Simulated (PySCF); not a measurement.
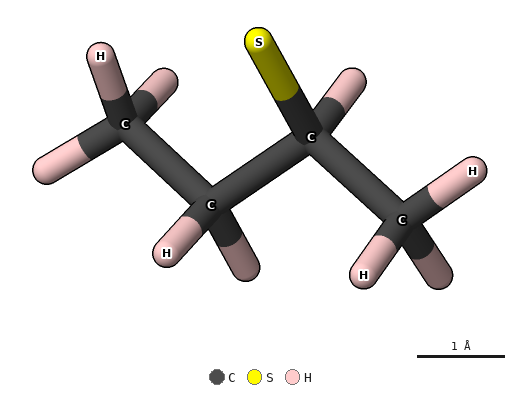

Starting structure of C4H9S (charge −1). Style: stick. Shown at a tilt.

The start comes from GFN2-xTB.

Theory: PBE0-D3(BJ)/def2-SVP geometry optimisation, gas phase (PySCF).

```xyz
14

C     1.8982   -0.0894    0.3670
C     0.6184   -0.1739   -0.4520
C    -0.6146    0.1538    0.3990
C    -1.8922   -0.0682   -0.4086
S    -0.5506    1.8553    1.0201
H     1.9298   -0.8868    1.1104
H     1.9026    0.8674    0.8871
H     2.7853   -0.1636   -0.2646
H     0.5171   -1.1778   -0.8923
H     0.6681    0.5503   -1.2699
H    -0.6285   -0.5250    1.2697
H    -1.9762   -1.1057   -0.7518
H    -1.8975    0.5914   -1.2761
H    -2.7613    0.1714    0.2024
```

Q: What does the optimiser find from here?

A: The energy falls by 4.42 kJ/mol in 4 geometry steps. H6 moves most after the best rigid fit: 0.046 Å. By element the largest moves are H 0.046 Å, S 0.031 Å, C 0.024 Å. Some distances before and after: C1–H6 1.091 → 1.105 Å, C2–H10 1.094 → 1.106 Å, C2–H9 1.101 → 1.112 Å, C3–S5 1.812 → 1.817 Å. Among the angles between lasting bonds that change: S5–C3–H11 107.9° → 110.1°, C2–C3–H11 108.4° → 106.4°. The run took 24 s on 1 thread of Arm Neoverse V1 (shared host).

Final geometry:

```xyz
14

C     1.9102   -0.0891    0.3572
C     0.6153   -0.1831   -0.4296
C    -0.6213    0.1694    0.4095
C    -1.8857   -0.0677   -0.4107
S    -0.5618    1.8708    1.0447
H     1.9602   -0.8683    1.1391
H     1.9071    0.8953    0.8579
H     2.8056   -0.1929   -0.2805
H     0.5038   -1.1976   -0.8717
H     0.6483    0.5368   -1.2684
H    -0.6427   -0.5544    1.2563
H    -1.9665   -1.1083   -0.7934
H    -1.8996    0.6278   -1.2674
H    -2.7743    0.1604    0.1978
```

Limits of the set-up: the basis has no diffuse functions, which an anion needs.
